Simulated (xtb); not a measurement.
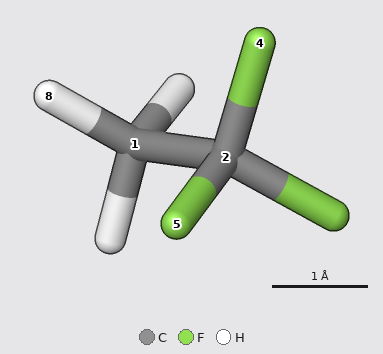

**Figure 1.** The input geometry (stick view, seen at a tilt; atoms are numbered from 1 in the order of the input). Bond lengths as drawn: C–C 1.50 Å, C–F 1.34 Å and C–H 1.09 Å.

# Geometry relaxation, with input and output: C₂H₃F₃ (part 1 of 3)

System: C₂H₃F₃, SMILES CC(F)(F)F.
Method: GFN2-xTB (xtb 6.7.1).

The geometry comes from this level: PBE0-D4/def2-TZVP.

## Input file (geom.xyz)
```
8
C2H3F3
C     -0.61540000    -0.14150000     0.47150000
C      0.55760000     0.10990000    -0.42370000
F      1.69280000    -0.38200000     0.09390000
F      0.39520000    -0.45820000    -1.62770000
F      0.75420000     1.42030000    -0.62990000
H     -0.44160000     0.33580000     1.43490000
H     -0.73800000    -1.21460000     0.61120000
H     -1.51260000     0.27310000     0.01400000
```

Command:
```bash
xtb --ohess vtight --gfn 2 -- geom.xyz > run.log 2> xtb.err
```

## Output
```
* xtb version 6.7.1
   ID    Z sym.   atoms
    1    6 C      1, 2
    2    9 F      3-5
    3    1 H      6-8

           -------------------------------------------------
          |                Calculation Setup                |
           -------------------------------------------------

          program call               : xtb --ohess vtight --gfn 2 -- geom.xyz
          coordinate file            : geom.xyz
          omp threads                :                     1

           -------------------------------------------------
          |                 G F N 2 - x T B                 |
           -------------------------------------------------

      * Hamiltonian:
        H0-scaling (s, p, d)           1.850000    2.230000    2.230000
        zeta-weighting                 0.500000
      * Dispersion:
        s8                             2.700000
        a1                             0.520000
        a2                             5.000000
        s9                             5.000000
      * Repulsion:
        kExp                           1.500000    1.000000
        rExp                           1.000000
      * Coulomb:
        alpha                          2.000000
        third order                    shell-resolved
        anisotropic                    true
        a3                             3.000000
        a5                             4.000000
        cn-shift                       1.200000
        cn-exp                         4.000000
        max-rad                        5.000000

          ...................................................
          :                      SETUP                      :
          :.................................................:
          :  # basis functions                  23          :
          :  # atomic orbitals                  23          :
          :  # shells                           13          :
          :  # electrons                        32          :
          :  max. iterations                   250          :
          :  Hamiltonian                  GFN2-xTB          :
          :  restarted?                      false          :
          :  GBSA solvation                  false          :
          :  PC potential                    false          :
          :  electronic temp.          300.0000000     K    :
          :  accuracy                    1.0000000          :
          :  -> integral cutoff          0.2500000E+02      :
          :  -> integral neglect         0.1000000E-07      :
          :  -> SCF convergence          0.1000000E-05 Eh   :
          :  -> wf. convergence          0.1000000E-03 e    :
          :  Broyden damping             0.4000000          :
          :  net charge                          0          :
          :  unpaired electrons                  0          :
          ...................................................

 iter      E             dE          RMSdq      gap      omega  full diag
   1    -20.0544457 -0.200544E+02  0.440E+00   15.33       0.0  T
   2    -20.1193844 -0.649387E-01  0.243E+00   14.49       1.0  T
   3    -20.1218401 -0.245572E-02  0.132E+00   14.73       1.0  T
   4    -20.1221974 -0.357349E-03  0.925E-02   14.73       1.0  T
   5    -20.1222007 -0.329927E-05  0.505E-02   14.73       1.0  T
   6    -20.1222015 -0.797200E-06  0.921E-03   14.73       3.8  T
   7    -20.1222015 -0.178273E-07  0.169E-03   14.73      20.9  T
   8    -20.1222015 -0.101711E-07  0.237E-04   14.73     149.1  T
   9    -20.1222015 -0.736122E-11  0.935E-05   14.73     378.3  T

   *** convergence criteria satisfied after 9 iterations ***

         #    Occupation            Energy/Eh            Energy/eV
      -------------------------------------------------------------
         1        2.0000           -0.8824102             -24.0116
       ...           ...                  ...                  ...
        10        2.0000           -0.5512256             -14.9996
        11        2.0000           -0.5369552             -14.6113
        12        2.0000           -0.5369521             -14.6112
        13        2.0000           -0.5368722             -14.6090
        14        2.0000           -0.5233365             -14.2407
        15        2.0000           -0.5233294             -14.2405
        16        2.0000           -0.5019161             -13.6578 (HOMO)
        17                          0.0394030               1.0722 (LUMO)
        18                          0.0395148               1.0753
        19                          0.0611382               1.6637
        20                          0.1170038               3.1838
        21                          0.1470652               4.0018
       ...                                ...                  ...
        23                          0.2102081               5.7201
      -------------------------------------------------------------
                  HL-Gap            0.5413191 Eh           14.7300 eV
             Fermi-level           -0.2312566 Eh           -6.2928 eV

 SCC (total)                   0 d,  0 h,  0 min,  0.002 sec
 SCC setup                      ...        0 min,  0.000 sec (  2.003%)
 Dispersion                     ...        0 min,  0.000 sec (  0.916%)
 classical contributions        ...        0 min,  0.000 sec (  0.219%)
 integral evaluation            ...        0 min,  0.000 sec ( 14.134%)
 iterations                     ...        0 min,  0.001 sec ( 52.767%)
 molecular gradient             ...        0 min,  0.001 sec ( 25.793%)
 printout                       ...        0 min,  0.000 sec (  3.855%)

         :::::::::::::::::::::::::::::::::::::::::::::::::::::
         ::                     SUMMARY                     ::
         :::::::::::::::::::::::::::::::::::::::::::::::::::::
         :: total energy             -20.022735190936 Eh    ::
         :: gradient norm              0.010733049941 Eh/a0 ::
         :: HOMO-LUMO gap             14.730041936244 eV    ::
         ::.................................................::
         :: SCC energy               -20.122201101813 Eh    ::
         :: -> isotropic ES            0.043591592630 Eh    ::
         :: -> anisotropic ES          0.001267359408 Eh    ::
         :: -> anisotropic XC         -0.016328905399 Eh    ::
         :: -> dispersion             -0.002838647601 Eh    ::
         :: repulsion energy           0.099465910877 Eh    ::
         :: add. restraining           0.000000000000 Eh    ::
         :: total charge               0.000000000000 e     ::
         :::::::::::::::::::::::::::::::::::::::::::::::::::::

      -----------------------------------------------------------
     |                   =====================                   |
     |                        A N C O P T                        |
     |                   =====================                   |
     |               Approximate Normal Coordinate               |
     |                Rational Function Optimizer                |
      -----------------------------------------------------------

          ...................................................
          :                      SETUP                      :
          :.................................................:
          :   optimization level         verytight          :
          :   max. optcycles                   200          :
          :   ANC micro-cycles                  20          :
          :   degrees of freedom                18          :
          :.................................................:
          :   RF solver                   davidson          :
          :   write xtbopt.log                true          :
          :   linear?                        false          :
          :   energy convergence         0.1000000E-06 Eh   :
          :   grad. convergence          0.2000000E-03 Eh/α :
          :   maximum RF displ.          1.0000000          :
          :   Hlow (freq-cutoff)         0.1000000E-01      :
          :   Hmax (freq-cutoff)         5.0000000          :
          :   S6 in model hess.         20.0000000          :
          ...................................................

generating ANC from exact Hessian ...
Using Lindh-Hessian (1995)
 Shifting diagonal of input Hessian by    0.0000000000000000
 Lowest  eigenvalues of input Hessian
    0.000000    0.000000    0.000000    0.000000    0.000000    0.000000
    0.023109    0.050297    0.050306    0.076472    0.102825    0.102833
    0.155914    0.155919    0.256720    0.265888    0.265959    0.464034
 Highest eigenvalues
    0.885229    1.155806    1.155924    1.521934    1.734189    1.734563

........................................................................
.............................. CYCLE    1 ..............................
........................................................................

 iter      E             dE          RMSdq      gap      omega  full diag
   1    -20.1222015 -0.201222E+02  0.750E-06   14.73       0.0  T
   2    -20.1222015 -0.497380E-13  0.435E-06   14.73    8122.4  T
   3    -20.1222015  0.355271E-14  0.138E-06   14.73   25658.0  T
     SCC iter.                  ...        0 min,  0.000 sec
     gradient                   ...        0 min,  0.001 sec
 * total energy  :   -20.0227352 Eh     change       -0.5594814E-10 Eh
   gradient norm :     0.0107332 Eh/α   predicted     0.0000000E+00 (-100.00%)
   displ. norm   :     0.0437630 α      lambda       -0.2999664E-03
   maximum displ.:     0.0378423 α      in ANC's #4, #9, #13, ...

........................................................................
.............................. CYCLE    2 ..............................
........................................................................

 iter      E             dE          RMSdq      gap      omega  full diag
   1    -20.1219614 -0.201220E+02  0.460E-02   14.68       0.0  T
   2    -20.1219626 -0.123093E-05  0.288E-02   14.68       1.2  T
   3    -20.1219626 -0.233853E-07  0.691E-03   14.68       5.1  T
   4    -20.1219628 -0.120810E-06  0.204E-03   14.68      17.3  T
   5    -20.1219628 -0.880149E-09  0.191E-04   14.68     185.1  T
   6    -20.1219628 -0.747491E-11  0.700E-05   14.68     504.8  T
     SCC iter.                  ...        0 min,  0.001 sec
     gradient                   ...        0 min,  0.001 sec
 * total energy  :   -20.0229172 Eh     change       -0.1820311E-03 Eh
   gradient norm :     0.0032021 Eh/α   predicted    -0.1502692E-03 ( -17.45%)
   displ. norm   :     0.0096777 α      lambda       -0.2393287E-04
   maximum displ.:     0.0073967 α      in ANC's #9, #4, #13, ...

........................................................................
.............................. CYCLE    3 ..............................
........................................................................

 iter      E             dE          RMSdq      gap      omega  full diag
   1    -20.1219083 -0.201219E+02  0.154E-02   14.67       0.0  T
   2    -20.1219085 -0.164144E-06  0.941E-03   14.67       3.8  T
   3    -20.1219085 -0.631868E-09  0.285E-03   14.67      12.4  T
   4    -20.1219085 -0.133295E-07  0.466E-04   14.67      75.9  T
   5    -20.1219085 -0.351292E-10  0.313E-05   14.67    1130.0  T
     SCC iter.                  ...        0 min,  0.000 sec
     gradient                   ...        0 min,  0.001 sec
 * total energy  :   -20.0229299 Eh     change       -0.1271338E-04 Eh
   gradient norm :     0.0005173 Eh/α   predicted    -0.1196951E-04 (  -5.85%)
   displ. norm   :     0.0020091 α      lambda       -0.4048171E-06
   maximum displ.:     0.0017264 α      in ANC's #4, #13, #9, ...

........................................................................
.............................. CYCLE    4 ..............................
........................................................................

 iter      E             dE          RMSdq      gap      omega  full diag
   1    -20.1219359 -0.201219E+02  0.427E-03   14.68       0.0  T
   2    -20.1219359 -0.451335E-08  0.250E-03   14.68      14.1  T
   3    -20.1219359  0.169042E-09  0.456E-04   14.68      77.6  T
   4    -20.1219359 -0.642775E-09  0.689E-05   14.68     513.5  T
     SCC iter.                  ...        0 min,  0.000 sec
     gradient                   ...        0 min,  0.001 sec
 * total energy  :   -20.0229302 Eh     change       -0.2613191E-06 Eh
   gradient norm :     0.0001233 Eh/α   predicted    -0.2035210E-06 ( -22.12%)
   displ. norm   :     0.0004375 α      lambda       -0.2855549E-07
   maximum displ.:     0.0003600 α      in ANC's #9, #12, #13, ...

........................................................................
.............................. CYCLE    5 ..............................
........................................................................

 iter      E             dE          RMSdq      gap      omega  full diag
   1    -20.1219346 -0.201219E+02  0.868E-04   14.68       0.0  T
   2    -20.1219346 -0.271037E-09  0.530E-04   14.68      66.7  T
   3    -20.1219346 -0.522604E-11  0.107E-04   14.68     331.2  T
     SCC iter.                  ...        0 min,  0.000 sec
     gradient                   ...        0 min,  0.001 sec
 * total energy  :   -20.0229302 Eh     change       -0.2172601E-07 Eh
   gradient norm :     0.0000238 Eh/α   predicted    -0.1494571E-07 ( -31.21%)
   displ. norm   :     0.0001301 α      lambda       -0.4286039E-08
   maximum displ.:     0.0001142 α      in ANC's #4, #9, #16, ...

   *** GEOMETRY OPTIMIZATION CONVERGED AFTER 5 ITERATIONS ***

------------------------------------------------------------------------
 total energy gain   :        -0.0001950 Eh       -0.1224 kcal/mol
 total RMSD          :         0.0180243 a0        0.0095 Å
 total power (kW/mol):        -0.1024090 (step)  -67.1464 (real)
------------------------------------------------------------------------

 ANCopt (total)                0 d,  0 h,  0 min,  0.008 sec
 optimizer setup                ...        0 min,  0.000 sec (  0.529%)
 model hessian                  ...        0 min,  0.000 sec (  3.043%)
 ANC generation                 ...        0 min,  0.000 sec (  0.842%)
 coordinate transformation      ...        0 min,  0.000 sec (  0.241%)
 single point calculation       ...        0 min,  0.007 sec ( 89.768%)
 optimization log               ...        0 min,  0.000 sec (  1.948%)
 hessian update                 ...        0 min,  0.000 sec (  0.144%)
 rational function              ...        0 min,  0.000 sec (  2.262%)

================
 final structure:
================
8
 xtb: 6.7.1 (unknown-commit)
C           -0.62494964717141       -0.14352797365578        0.47877850725995
C            0.55644066854113        0.10961642345402       -0.42284729703359
F            1.69917711398213       -0.37819660690276        0.08437986984553
F            0.40593909274124       -0.45409268328120       -1.63143486427824
F            0.76374054473096        1.41814368664846       -0.63697609692322
H           -0.44722357401953        0.33430252138048        1.43846535123681
H           -0.74341016373427       -1.21507855680606        0.61535731732146
H           -1.51751403507025        0.27163318916285        0.01847721257131

 Bond Distances (Angstroems)
 ---------------------------
C1-C2=1.5075         C1-H6=1.0867         C1-H7=1.0867         C1-H8=1.0867         C2-C1=1.5075         C2-F3=1.3420
C2-F4=1.3421         C2-F5=1.3420         F3-C2=1.3420         F4-C2=1.3421         F5-C2=1.3420         H6-C1=1.0867
H7-C1=1.0867         H8-C1=1.0867
 C  H  Rav=1.0867 sigma=0.0000  Rmin=1.0867  Rmax=1.0867     3
 C  C  Rav=1.5075 sigma=0.0000  Rmin=1.5075  Rmax=1.5075     1
 F  C  Rav=1.3420 sigma=0.0000  Rmin=1.3420  Rmax=1.3421     3

 selected bond angles (degree)
 --------------------
H6-C1-C2=109.04                H7-C1-C2=109.04                H7-C1-H6=109.90                H8-C1-C2=109.04
H8-C1-H6=109.90                H8-C1-H7=109.90                F3-C2-C1=112.35                F4-C2-C1=112.35
F4-C2-F3=106.45                F5-C2-C1=112.35                F5-C2-F3=106.45                F5-C2-F4=106.45

 selected dihedral angles (degree)
 ---------------------------------
F3-C2-C1-H6= 60.00            F3-C2-C1-H7=300.00            F3-C2-C1-H8=180.00            F4-C2-C1-H6=180.00
F4-C2-C1-H7= 60.00            F4-C2-C1-H8=300.00            F5-C2-C1-H6=300.00            F5-C2-C1-H7=180.00
F5-C2-C1-H8= 60.00
           -------------------------------------------------
          |                Final Singlepoint                |
           -------------------------------------------------
```

Run time: the xtb run behind this (8 atoms in its input) needed 0.098 s (wall time) on one thread of Arm Neoverse V2. The host was shared, so the time is rough.
